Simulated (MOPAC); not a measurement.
**Energy and gradient calculation of C2H2P (charge −1)**

The run: energy and gradient calculation of C2H2P, charge −1, SMILES C#C[PH-]. Method and program: PM6, closed shell (MOPAC 23.2.5).

The geometry comes from this level: GFN2-xTB.

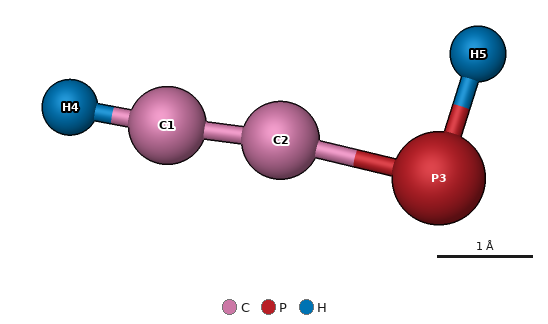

*The input geometry (ball-and-stick view, seen on its broad side; atoms are numbered from 1 in the order of the input).*

**The input (mol.mop)**
```
PM6 GRADIENTS DISP CHARGE=-1 1SCF BONDS AUX(PRECISION=9) THREADS=1


C     -1.110730 +1    -0.608500 +1    -0.001080 +1
C      0.025550 +1    -0.199150 +1     0.075260 +1
P      1.691230 +1     0.230500 +1     0.271370 +1
H     -2.112640 +1    -0.917420 +1    -0.100660 +1
H      1.506590 +1     1.494580 +1    -0.244890 +1
```

Run on 1 thread of Intel Xeon (Sapphire Rapids), 128 GiB of memory available, shared host.

Run as:
```bash
mopac mol.mop
```

**Log**
```
MOPAC v23.2.5
PM6 CALCULATION RESULTS

 *  PM6        - The PM6 Hamiltonian to be used
 *
 *
 *
 *                 CHARGE ON SYSTEM = -1
 *
 *
 *
 *  1SCF       - DO 1 SCF AND THEN STOP
 *  THREADS=1  - MULTI-THREADING NOT USED
 *  AUX        - OUTPUT AUXILIARY INFORMATION
 *  GRADIENTS  - ALL GRADIENTS TO BE PRINTED
 *  DISP       - PRINT DISPERSION AND HYDROGEN BOND ENERGIES
 *  BONDS      - FINAL BOND-ORDER MATRIX TO BE PRINTED
PM6 GRADIENTS DISP CHARGE=-1 1SCF BONDS AUX(PRECISION=9) THREADS=1

   ATOM   CHEMICAL          X               Y               Z
  NUMBER   SYMBOL      (ANGSTROMS)     (ANGSTROMS)     (ANGSTROMS)

     1       C         -1.11073000  *  -0.60850000  *  -0.00108000  *
     2       C          0.02555000  *  -0.19915000  *   0.07526000  *
     3       P          1.69123000  *   0.23050000  *   0.27137000  *
     4       H         -2.11264000  *  -0.91742000  *  -0.10066000  *
     5       H          1.50659000  *   1.49458000  *  -0.24489000  *

          CARTESIAN COORDINATES

    NO.       ATOM           X           Y           Z

     1         C         -1.1107     -0.6085     -0.0011
     2         C          0.0256     -0.1991      0.0753
     3         P          1.6912      0.2305      0.2714
     4         H         -2.1126     -0.9174     -0.1007
     5         H          1.5066      1.4946     -0.2449

           Empirical Formula: C2 H2 P  =     5 atoms

      MOLECULAR POINT GROUP   :   Cs

      RHF CALCULATION, NO. OF DOUBLY OCCUPIED LEVELS = 8

 -------------------------------------------------------------------------------
 PM6 GRADIENTS DISP CHARGE=-1 1SCF BONDS AUX(PRECISION=9) THREADS=1

     1SCF WAS SPECIFIED, SO BFGS WAS NOT USED
     SCF FIELD WAS ACHIEVED

                              PM6 CALCULATION

          FINAL HEAT OF FORMATION =         56.96942 KCAL/MOL =     238.36006 KJ/MOL

          TOTAL ENERGY            =      -9529.34874 KCAL/MOL = ELECTRONIC ENERGY + CORE-CORE REPULSION
          ENERGY OF ATOMS         =       9574.31817 KCAL/MOL
                              SUM =         44.96942 KCAL/MOL
          DISPERSION ENERGY       =          0.00000 KCAL/MOL
                              SUM =         44.96942 KCAL/MOL = FINAL HEAT OF FORMATION

     *    WARNING - An energy term is incorrect or missing!

     *    FINAL HEAT OF FORMATION     =     56.96942 KCAL/MOL
     *    SUM OF CONTRIBUTIONS TO HoF =     44.96942 KCAL/MOL
     *                     DIFFERENCE =     12.00000 KCAL/MOL

          TOTAL ENERGY            =       -413.23167 EV
          ELECTRONIC ENERGY       =       -967.36241 EV
          CORE-CORE REPULSION     =        554.13073 EV
          COSMO AREA              =         92.72 SQUARE ANGSTROMS
          COSMO VOLUME            =         75.23 CUBIC ANGSTROMS

          GRADIENT NORM           =         87.90831          =       39.31379 PER ATOM
          IONIZATION POTENTIAL    =          1.679041 EV
          HOMO LUMO ENERGIES (EV) =         -1.679  7.124
          NO. OF FILLED LEVELS    =          8
          MOLECULAR WEIGHT        =         57.0116         POINT GROUP:  Cs

          MOLECULAR DIMENSIONS (Angstroms)

            Atom       Atom       Distance
            H     5    H     4     4.35171
            P     3    H     5     1.25706
            C     1    C     2     0.00891

          SCF CALCULATIONS        =          1

          WALL-CLOCK TIME         =      0.008 SECONDS
          COMPUTATION TIME        =      0.007 SECONDS

          LARGEST ATOMIC GRADIENTS

          Atom     Label                     Cartesian Gradients           Cartesian Coordinates       |Gradient|
                                           X          Y          Z        X          Y          Z

             5       H                  -6.617    -56.713     19.965    1.50659    1.49458   -0.24489     60.487
             3       P                 -11.578     38.337    -16.648    1.69123    0.23050    0.27137     43.369
             1       C                  34.862      6.392      5.849   -1.11073   -0.60850   -0.00108     35.922
             4       H                 -21.712     -5.844     -2.714   -2.11264   -0.91742   -0.10066     22.648
             2       C                   5.046     17.828     -6.451    0.02555   -0.19915    0.07526     19.619

       FINAL  POINT  AND  DERIVATIVES

   PARAMETER     ATOM    TYPE            VALUE        GRADIENT
      1          1  C    CARTESIAN X    -1.110730     34.861555  KCAL/ANGSTROM
      2          1  C    CARTESIAN Y    -0.608500      6.392432  KCAL/ANGSTROM
      3          1  C    CARTESIAN Z    -0.001080      5.849139  KCAL/ANGSTROM
      4          2  C    CARTESIAN X     0.025550      5.045731  KCAL/ANGSTROM
      5          2  C    CARTESIAN Y    -0.199150     17.827917  KCAL/ANGSTROM
      6          2  C    CARTESIAN Z     0.075260     -6.451387  KCAL/ANGSTROM
      7          3  P    CARTESIAN X     1.691230    -11.578211  KCAL/ANGSTROM
      8          3  P    CARTESIAN Y     0.230500     38.336657  KCAL/ANGSTROM
      9          3  P    CARTESIAN Z     0.271370    -16.648019  KCAL/ANGSTROM
     10          4  H    CARTESIAN X    -2.112640    -21.712268  KCAL/ANGSTROM
     11          4  H    CARTESIAN Y    -0.917420     -5.844315  KCAL/ANGSTROM
     12          4  H    CARTESIAN Z    -0.100660     -2.714321  KCAL/ANGSTROM
     13          5  H    CARTESIAN X     1.506590     -6.616808  KCAL/ANGSTROM
     14          5  H    CARTESIAN Y     1.494580    -56.712690  KCAL/ANGSTROM
     15          5  H    CARTESIAN Z    -0.244890     19.964587  KCAL/ANGSTROM

   ATOM   CHEMICAL          X               Y               Z
  NUMBER   SYMBOL      (ANGSTROMS)     (ANGSTROMS)     (ANGSTROMS)

     1       C         -1.11073000  *  -0.60850000  *  -0.00108000  *
     2       C          0.02555000  *  -0.19915000  *   0.07526000  *
     3       P          1.69123000  *   0.23050000  *   0.27137000  *
     4       H         -2.11264000  *  -0.91742000  *  -0.10066000  *
     5       H          1.50659000  *   1.49458000  *  -0.24489000  *

                             CARTESIAN COORDINATES

   1    C       -1.110730000    -0.608500000    -0.001080000
   2    C        0.025550000    -0.199150000     0.075260000
   3    P        1.691230000     0.230500000     0.271370000
   4    H       -2.112640000    -0.917420000    -0.100660000
   5    H        1.506590000     1.494580000    -0.244890000

           Empirical Formula: C2 H2 P  =     5 atoms

      MOLECULAR POINT GROUP   :   Cs

                  EIGENVALUES
 -20.68721 -15.84944 -12.16834  -8.65448  -6.47541  -6.35913  -4.15881  -1.67904
   7.12373   7.34750   9.57203  10.98019  11.49242  12.81740 150.86645 151.02457
 151.14574 151.29396 151.60247

              NET ATOMIC CHARGES AND DIPOLE CONTRIBUTIONS

  ATOM NO.   TYPE          CHARGE      No. of ELECS.   s-Pop       p-Pop       d-Pop
    1          C          -0.584155        4.5842     1.13326     3.45090
    2          C          -0.001965        4.0020     1.17316     2.82881
    3          P          -0.574615        5.5746     1.70863     3.85396     0.01203
    4          H           0.162507        0.8375     0.83749
    5          H          -0.001771        1.0018     1.00177
 DIPOLE           X         Y         Z       TOTAL
 POINT-CHG.     0.050     0.177    -0.069     0.197
 HYBRID        -1.670     0.756    -0.651     1.946
 SUM           -1.620     0.933    -0.721     2.004

          ATOMIC ORBITAL ELECTRON POPULATIONS

     Atom    s        px        py        pz      x^2-y^2     xz        z^2       yz        xy
    1  C   1.13326   1.06080   1.11743   1.27266
    2  C   1.17316   0.99615   0.93205   0.90061
    3  P   1.70863   1.03120   1.12109   1.70167   0.00513   0.00172   0.00158   0.00119   0.00240
    4  H   0.83749
    5  H   1.00177

          BONDING CONTRIBUTION OF EACH M.O.

  1.8750  1.6645  1.8361  2.0554  1.6548  1.5451  0.9020  0.6080 -2.0332 -2.2571
 -1.9006 -1.9840 -1.9672 -1.9558 -0.0002 -0.0067 -0.0071 -0.0057 -0.0233

            (VALENCIES)   BOND ORDERS

     1  C     (3.865)     2  C 2.707     4  H 0.963     3  P 0.174     5  H 0.021

     2  C     (3.929)     1  C 2.707     3  P 1.216

     3  P     (2.373)     2  C 1.216     5  H 0.975     1  C 0.174

     4  H     (0.974)     1  C 0.963

     5  H     (1.000)     3  P 0.975     1  C 0.021

 *                    *
 * JOB ENDED NORMALLY *
 *                    *

 TOTAL JOB TIME:             0.01 SECONDS

 == MOPAC DONE ==
```

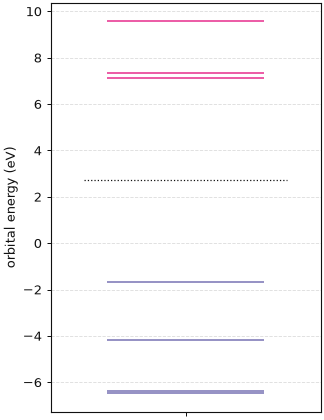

*Orbital energies near the frontier; the dotted line parts filled from empty levels, and levels within 0.02 eV of each other stand side by side.*

Highest filled −1.68 eV, lowest empty 7.12 eV, 8.80 eV apart.

**Key numbers**

- outcome: converged
- total energy: −15.185984 hartree
- dispersion energy: 0.000000 hartree
- heat of formation: 56.97 kcal/mol
- basis functions: 19
- largest force: 2.623 eV/Å
- HOMO: −1.68 eV
- LUMO: 7.12 eV
- peak memory: 0.11 GiB

**Remarks**

MOPAC's energies along a path are heats of formation.
